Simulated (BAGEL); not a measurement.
# One shape, several levels: doublet CH4BFOS+

We compute a comparison of 3 runs (UHF/3-21G, ROHF/6-31G*, UHF/6-31G*) of doublet CH4BFOS+. 

Program for the calculation: BAGEL 1.2.2.

## 1. Starting point

CH4BFOS+: 9 atoms, total charge +1, spin state doublet. As SMILES of the parent species, `CSB(O)F`. The shape is that of a PBE0-D4/def2-TZVP optimisation. That shape belongs to the parent species and isn't relaxed for this state.

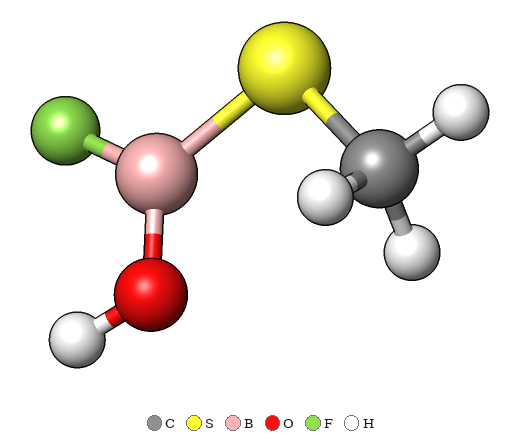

The structure, seen from a chosen angle (carbon grey, sulfur yellow, boron pink, oxygen red, fluorine green, hydrogen white).

## 2. The energy at UHF/3-21G (density fitting with qzvpp-jkfit) (run 1)

Contents of job.json:

```json
{ "bagel": [

{
  "title": "molecule",
  "basis": "3-21g",
  "df_basis": "qzvpp-jkfit",
  "angstrom": true,
  "geometry": [
    { "atom": "C", "xyz": [       1.160300,      -0.244100,       0.939700 ] },
    { "atom": "S", "xyz": [       1.023700,       0.764300,      -0.557200 ] },
    { "atom": "B", "xyz": [      -0.686600,       0.459700,      -1.024200 ] },
    { "atom": "O", "xyz": [      -1.494400,      -0.351900,      -0.301500 ] },
    { "atom": "F", "xyz": [      -1.151300,       1.063600,      -2.121800 ] },
    { "atom": "H", "xyz": [       2.181200,      -0.129700,       1.301700 ] },
    { "atom": "H", "xyz": [       0.464800,       0.101600,       1.701800 ] },
    { "atom": "H", "xyz": [       0.970200,      -1.292100,       0.716900 ] },
    { "atom": "H", "xyz": [      -2.379400,      -0.417800,      -0.672600 ] }
  ]
},

{
  "title": "uhf",
  "charge": 1,
  "nopen": 1
},

{
  "title": "print",
  "file": "orbitals.molden",
  "orbitals": true
}

]}
```

On the command line:

```console
$ BAGEL_NUM_THREADS=1 BAGEL job.json > job.out
```

The log of the run:

```text
* using 1 threads per process

  ===============================================================
  ===============================================================

  *** Geometry ***

  { "atom" : "C", "xyz" : [      2.192649,     -0.461282,      1.775776 ] },
  { "atom" : "S", "xyz" : [      1.934513,      1.444318,     -1.052955 ] },
  { "atom" : "B", "xyz" : [     -1.297486,      0.868707,     -1.935457 ] },
  { "atom" : "O", "xyz" : [     -2.824007,     -0.664995,     -0.569752 ] },
  { "atom" : "F", "xyz" : [     -2.175642,      2.009913,     -4.009621 ] },
  { "atom" : "H", "xyz" : [      4.121871,     -0.245097,      2.459856 ] },
  { "atom" : "H", "xyz" : [      0.878345,      0.191996,      3.215936 ] },
  { "atom" : "H", "xyz" : [      1.833412,     -2.441715,      1.354745 ] },
  { "atom" : "H", "xyz" : [     -4.496414,     -0.789528,     -1.271030 ] },

  Number of auxiliary basis functions:      504

  Since a DF basis is specified, we compute 2- and 3-index integrals:
    o Being stored without compression. Storage requirement is 0.013 GB

  Number of basis functions:       57
  Number of electrons      :       48

    * METHOD: MOLECULE                             0.28

  *** Open-shell HF ***

  === Nuclear Repulsion ===
   216.8080572302

      * DIIS with orbital gradients will be used.

  === UHF iteration (3-21g) ===
      0       -633.06095069          0.05197489           0.12
      1       -633.20699641          0.03079233           0.14
      2       -633.24154069          0.01836769           0.10
      3       -633.25831229          0.00138529           0.11
      4       -633.25898209          0.00053522           0.11
      5       -633.25908220          0.00023059           0.10
      6       -633.25910774          0.00005021           0.10
      7       -633.25911214          0.00001359           0.11
      8       -633.25911352          0.00000487           0.10
      9       -633.25911418          0.00000277           0.10
     10       -633.25911450          0.00000154           0.10
     11       -633.25911462          0.00000068           0.14
     12       -633.25911464          0.00000021           0.11
     13       -633.25911464          0.00000012           0.12
     14       -633.25911464          0.00000006           0.12
     15       -633.25911464          0.00000003           0.13
     16       -633.25911464          0.00000001           0.12
     17       -633.25911464          0.00000001           0.11
    * SCF iteration converged.

    * S^2 (UHF) is 0.7567

    * Permanent dipole moment:
           (   -0.492102,     0.464248,    -0.915557) a.u.

    * METHOD: UHF                                  2.25

    * METHOD: PRINT                                0.01

  ===============================================================
```

Wall time 2.8 s (1 thread of Intel Xeon Platinum 8259CL at 2.50GHz (Skylake/Cascade Lake), shared host); peak memory 0.091 GiB.

## 3. The energy at ROHF/6-31G(d) (density fitting with qzvpp-jkfit, spherical functions) (run 2)

Contents of calc.json:

```json
{ "bagel": [

{
  "title": "molecule",
  "basis": "6-31gs.json",
  "df_basis": "qzvpp-jkfit",
  "angstrom": true,
  "geometry": [
    { "atom": "C", "xyz": [       1.160300,      -0.244100,       0.939700 ] },
    { "atom": "S", "xyz": [       1.023700,       0.764300,      -0.557200 ] },
    { "atom": "B", "xyz": [      -0.686600,       0.459700,      -1.024200 ] },
    { "atom": "O", "xyz": [      -1.494400,      -0.351900,      -0.301500 ] },
    { "atom": "F", "xyz": [      -1.151300,       1.063600,      -2.121800 ] },
    { "atom": "H", "xyz": [       2.181200,      -0.129700,       1.301700 ] },
    { "atom": "H", "xyz": [       0.464800,       0.101600,       1.701800 ] },
    { "atom": "H", "xyz": [       0.970200,      -1.292100,       0.716900 ] },
    { "atom": "H", "xyz": [      -2.379400,      -0.417800,      -0.672600 ] }
  ]
},

{ "title": "rohf", "charge": 1, "nopen": 1 },

{ "title": "print", "file": "orbitals.molden", "orbitals": true }

]}
```

The basis set 6-31G* is read from a file made from the Basis Set Exchange's data (not shown).

On the command line:

```console
$ BAGEL_NUM_THREADS=1 BAGEL calc.json > calc.out
```

The log of the run:

```text
* using 1 threads per process

  ===============================================================
  ===============================================================

  *** Geometry ***

  { "atom" : "C", "xyz" : [      2.192649,     -0.461282,      1.775776 ] },
  { "atom" : "S", "xyz" : [      1.934513,      1.444318,     -1.052955 ] },
  { "atom" : "B", "xyz" : [     -1.297486,      0.868707,     -1.935457 ] },
  { "atom" : "O", "xyz" : [     -2.824007,     -0.664995,     -0.569752 ] },
  { "atom" : "F", "xyz" : [     -2.175642,      2.009913,     -4.009621 ] },
  { "atom" : "H", "xyz" : [      4.121871,     -0.245097,      2.459856 ] },
  { "atom" : "H", "xyz" : [      0.878345,      0.191996,      3.215936 ] },
  { "atom" : "H", "xyz" : [      1.833412,     -2.441715,      1.354745 ] },
  { "atom" : "H", "xyz" : [     -4.496414,     -0.789528,     -1.271030 ] },

  Number of auxiliary basis functions:      504

  Since a DF basis is specified, we compute 2- and 3-index integrals:
    o Being stored without compression. Storage requirement is 0.027 GB

  Number of basis functions:       82
  Number of electrons      :       48

    * METHOD: MOLECULE                             0.42

  *** Open-shell HF ***

  === Nuclear Repulsion ===
   216.8080572302

      * DIIS with orbital gradients will be used.

  === ROHF iteration (6-31gs.json) ===
      0       -636.24091988          0.04471190           0.18
      1       -636.42643239          0.02778013           0.16
      2       -636.48115979          0.01707590           0.17
      3       -636.51263219          0.00129472           0.17
      4       -636.51334337          0.00044114           0.17
      5       -636.51346589          0.00017607           0.17
      6       -636.51348836          0.00006485           0.21
      7       -636.51349594          0.00001879           0.18
      8       -636.51349743          0.00000356           0.18
      9       -636.51349800          0.00000173           0.18
     10       -636.51349799          0.00000060           0.17
     11       -636.51349799          0.00000018           0.16
     12       -636.51349799          0.00000007           0.16
     13       -636.51349799          0.00000004           0.17
     14       -636.51349799          0.00000003           0.19
     15       -636.51349799          0.00000002           0.17
     16       -636.51349799          0.00000001           0.17
     17       -636.51349799          0.00000001           0.17
    * SCF iteration converged.

    * S^2 (ROHF) is 0.7500

    * Permanent dipole moment:
           (   -0.726907,     0.333808,    -0.854353) a.u.

    * METHOD: ROHF                                 3.40

    * METHOD: PRINT                                0.01

  ===============================================================
```

Wall time 4.2 s (1 thread of Intel Xeon Platinum 8259CL at 2.50GHz (Skylake/Cascade Lake), shared host); peak memory 0.12 GiB.

## 4. The energy at UHF/6-31G(d) (density fitting with qzvpp-jkfit, spherical functions) (run 3)

Contents of hf.json:

```json
{ "bagel" : [

{
  "title" : "molecule",
  "basis" : "6-31gs.json",
  "df_basis" : "qzvpp-jkfit",
  "angstrom" : true,
  "geometry" : [
    { "atom" : "C", "xyz" : [    1.160300,   -0.244100,    0.939700 ] },
    { "atom" : "S", "xyz" : [    1.023700,    0.764300,   -0.557200 ] },
    { "atom" : "B", "xyz" : [   -0.686600,    0.459700,   -1.024200 ] },
    { "atom" : "O", "xyz" : [   -1.494400,   -0.351900,   -0.301500 ] },
    { "atom" : "F", "xyz" : [   -1.151300,    1.063600,   -2.121800 ] },
    { "atom" : "H", "xyz" : [    2.181200,   -0.129700,    1.301700 ] },
    { "atom" : "H", "xyz" : [    0.464800,    0.101600,    1.701800 ] },
    { "atom" : "H", "xyz" : [    0.970200,   -1.292100,    0.716900 ] },
    { "atom" : "H", "xyz" : [   -2.379400,   -0.417800,   -0.672600 ] }
  ]
},
{
  "title" : "uhf",
  "charge" : 1,
  "nopen" : 1
},
{
  "title" : "print",
  "file" : "orbitals.molden",
  "orbitals" : true
}

]}
```

The basis set 6-31G* is read from a file made from the Basis Set Exchange's data (not shown).

On the command line:

```console
$ BAGEL_NUM_THREADS=1 BAGEL hf.json > hf.out
```

The log of the run:

```text
* using 1 threads per process

  ===============================================================
  ===============================================================

  *** Geometry ***

  { "atom" : "C", "xyz" : [      2.192649,     -0.461282,      1.775776 ] },
  { "atom" : "S", "xyz" : [      1.934513,      1.444318,     -1.052955 ] },
  { "atom" : "B", "xyz" : [     -1.297486,      0.868707,     -1.935457 ] },
  { "atom" : "O", "xyz" : [     -2.824007,     -0.664995,     -0.569752 ] },
  { "atom" : "F", "xyz" : [     -2.175642,      2.009913,     -4.009621 ] },
  { "atom" : "H", "xyz" : [      4.121871,     -0.245097,      2.459856 ] },
  { "atom" : "H", "xyz" : [      0.878345,      0.191996,      3.215936 ] },
  { "atom" : "H", "xyz" : [      1.833412,     -2.441715,      1.354745 ] },
  { "atom" : "H", "xyz" : [     -4.496414,     -0.789528,     -1.271030 ] },

  Number of auxiliary basis functions:      504

  Since a DF basis is specified, we compute 2- and 3-index integrals:
    o Being stored without compression. Storage requirement is 0.027 GB

  Number of basis functions:       82
  Number of electrons      :       48

    * METHOD: MOLECULE                             0.42

  *** Open-shell HF ***

  === Nuclear Repulsion ===
   216.8080572302

      * DIIS with orbital gradients will be used.

  === UHF iteration (6-31gs.json) ===
      0       -636.24091988          0.04471190           0.17
      1       -636.43064976          0.02774295           0.17
      2       -636.48593850          0.01702619           0.17
      3       -636.51714892          0.00128151           0.17
      4       -636.51804525          0.00044783           0.17
      5       -636.51815940          0.00018929           0.17
      6       -636.51819009          0.00007321           0.20
      7       -636.51819472          0.00002279           0.19
      8       -636.51819594          0.00000465           0.21
      9       -636.51819626          0.00000241           0.18
     10       -636.51819638          0.00000112           0.18
     11       -636.51819647          0.00000052           0.18
     12       -636.51819650          0.00000030           0.18
     13       -636.51819651          0.00000014           0.27
     14       -636.51819652          0.00000006           0.18
     15       -636.51819652          0.00000003           0.18
     16       -636.51819652          0.00000002           0.17
     17       -636.51819652          0.00000001           0.17
     18       -636.51819652          0.00000001           0.18
    * SCF iteration converged.

    * S^2 (UHF) is 0.7615

    * Permanent dipole moment:
           (   -0.724621,     0.332072,    -0.850699) a.u.

    * METHOD: UHF                                  3.76

    * METHOD: PRINT                                0.01

  ===============================================================
```

Wall time 4.5 s (1 thread of Intel Xeon Platinum 8259CL at 2.50GHz (Skylake/Cascade Lake), shared host); peak memory 0.12 GiB.

## 5. The series

| run | level | energy (Eh) | ⟨S²⟩ | wall time |
| --- | --- | --- | --- | --- |
| 1 | UHF/3-21G (density fitting with qzvpp-jkfit) | -633.259115 | 0.757 | 2.8 s |
| 2 | ROHF/6-31G* (density fitting with qzvpp-jkfit, spherical functions) | -636.513498 | 0.750 | 4.2 s |
| 3 | UHF/6-31G* (density fitting with qzvpp-jkfit, spherical functions) | -636.518197 | 0.761 | 4.5 s |

## 6. Results

```
           quantity          value
run 3: total energy  -636.51820 Eh
        run 3: ⟨S²⟩          0.761
```

**Reading.** All runs together took 12 s, the longest 4.5 s.
